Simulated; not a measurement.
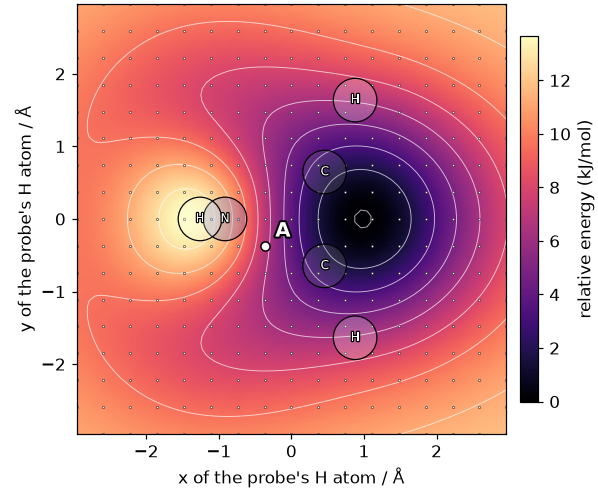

C₂H₃N (SMILES C1=CN1) with the probe H2O. The probe is moved over a plane parallel to the molecule's main plane, 2.67 Å above it. First axis: x of the probe's H atom. Second axis: y of the probe's H atom. Nothing is relaxed (molecule and probe rigid, the probe upright with H nearest the plane). The scan uses a 17 × 17 grid; 153 points were computed and 136 follow by symmetry. Points are written as (first, second). Energies: kJ/mol, counted from the lowest grid point. The restricted reference is unstable at some or all points, so the energies there are unreliable. These are results of an electronic-structure code, RHF-MP2, frozen core/def2-SVPD, not measurements.

Drawn: a smooth colour map with a few white contour lines, dots at the grid points, labelled circles for the molecule's atoms, projected on the plane, the point A. Between grid points the surface is interpolated.

Question: Which way does the force act at A, and how strong is it?

Answer: A, at (−0.37 Å, −0.37 Å), is not a stationary point. The computed force is 0.087 eV/Å in the plane, pointing right in the picture (components 0.087 and −0.011 eV/Å).

The MP2/def2-SVPD run behind this (9 atoms in its input) took 15 min on one thread of Arm Neoverse V2. Launch command: `dft run input.yaml --threads 1 --pin off --max-ram 2560MiB --backend cpu --events-out ev --progress --plain --runs-dir out`. The host was shared with other jobs. The program was a development build.
